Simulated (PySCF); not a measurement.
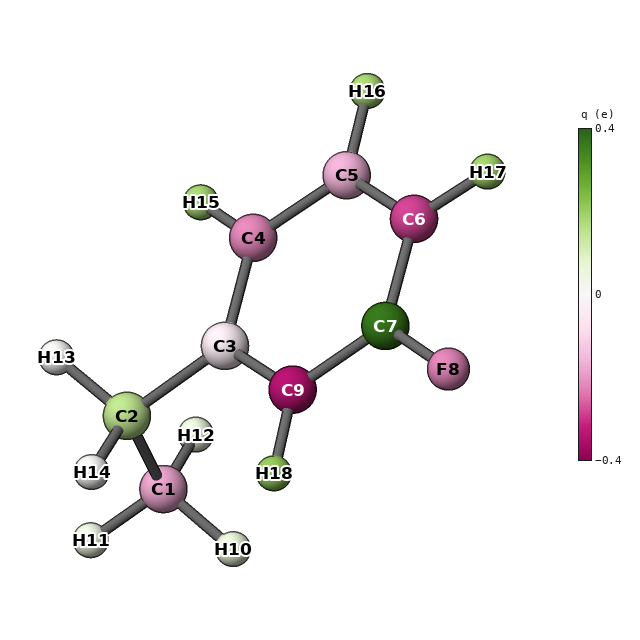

Atoms are coloured by their ESP-fitted charges. The computed structure is the end point of a PBE0-D3(BJ)/def2-SVP optimisation. No frequency run is at hand to confirm it as a minimum. Method: PBE0/pcSseg-1 in acetonitrile (IEF-PCM) (PySCF 2.14.0).

### Which atom carries the highest charge (most positive or least negative)?

C7 (0.36 e).

### And the lowest?

C9 (−0.34 e).

List the ESP-fitted charges.

```csv
atom,value (e)
C1,−0.18
C2,0.15
C3,−0.03
C4,−0.22
C5,−0.17
C6,−0.28
C7,0.36
F8,−0.22
C9,−0.34
H10,0.06
H11,0.05
H12,0.05
H13,0.01
H14,0.01
H15,0.18
H16,0.18
H17,0.19
H18,0.21
```

Run time: the PBE0/pcSseg-1 NMR shielding run behind this (18 atoms in its input) took 92 s (wall time) on one thread of Intel Xeon at 2.5 GHz, with a peak memory of 1 GiB. The host was shared with other jobs.
